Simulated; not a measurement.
The system is Au wire along [110], 8 atoms a period.

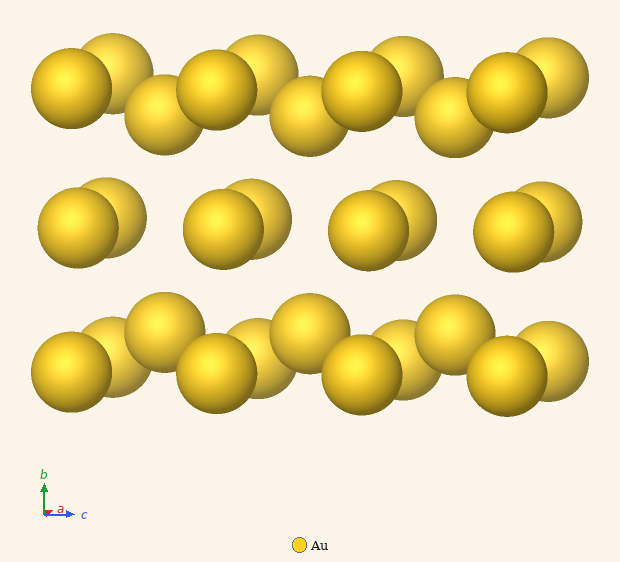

The structure (gold yellow). 1×1×3 cells are drawn. Some periodic images of atoms are drawn too.

The cell holds 8 atoms: 8 Au. Cell: a = 10.960 Å, b = 12.683 Å, c = 2.747 Å, α = 90.0°, β = 90.0°, γ = 90.0°. Vacuum lies along a and b. The structure's axis is c.

```xyz
8
Lattice="10.9600 0.0000 0.0000 0.0000 12.6830 0.0000 0.0000 0.0000 2.7473" Properties=species:S:1:pos:R:3
Au    3.0599    8.9945    0.0000
Au    3.8360    6.3415    0.0000
Au    7.9001    8.9945    0.0000
Au    7.1240    6.3415    0.0000
Au    5.4800    4.3068    1.3737
Au    5.4800    8.3762    1.3737
Au    3.0599    3.6885    0.0000
Au    7.9001    3.6885    0.0000
```

Computed with an electronic-structure code: DFT PBE, plane waves, PAW; bands of a perfect wire; PAW set soft_1. Run with cutoff 420 eV, 1×1×30 k-mesh, smearing width 0.05 eV, PAW set soft 1. Spin-orbit coupling is left out.

Give the electronic bands at this level of theory.

An even count of 152 valence electrons could fill 76 bands, but bands overlap in energy here, so the system is a metal. Of the bands kept, 7 cross the Fermi level on this path.

The electronic bands at the labelled points (eV, zero at the Fermi level):

| point | band 73 | band 74 | band 75 | band 76 | band 77 | band 78 | band 79 | band 80 |
| --- | --- | --- | --- | --- | --- | --- | --- | --- |
| Γ | -1.67 | -1.61 | -1.43 | -1.42 | -1.19 | -0.35 | -0.02 | 0.15 |
| Z | 1.10 | 1.42 | 1.46 | 1.74 | 2.40 | 2.90 | 3.22 | 3.63 |

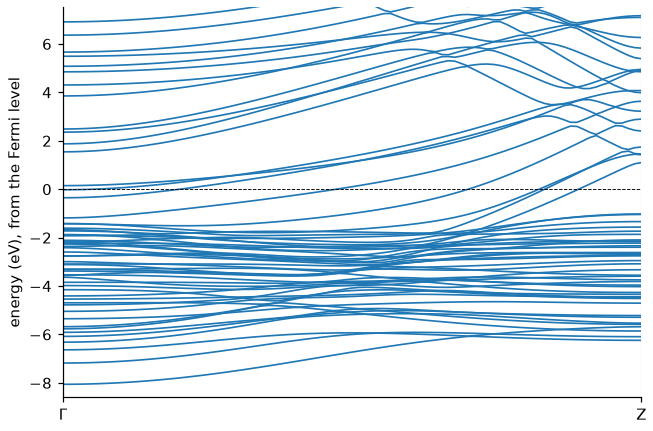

Electronic bands along the path.

Measured cost: 37 s on 4 threads of Arm Neoverse V1, shared host (SCF, bands and DOS, PBE, Au, 8 atoms, k-mesh 1×1×30, cutoff 420 eV).

[Logs are printed without paths, hosts, clocks, repeated set-up lines and the standing remarks that a program may print on its own settings, such as how far it seeks lower states.]

[Hosts, paths, dates, database ids (printed as entryN), source tags and the programs' standing remarks are cut or masked in the printed files.]
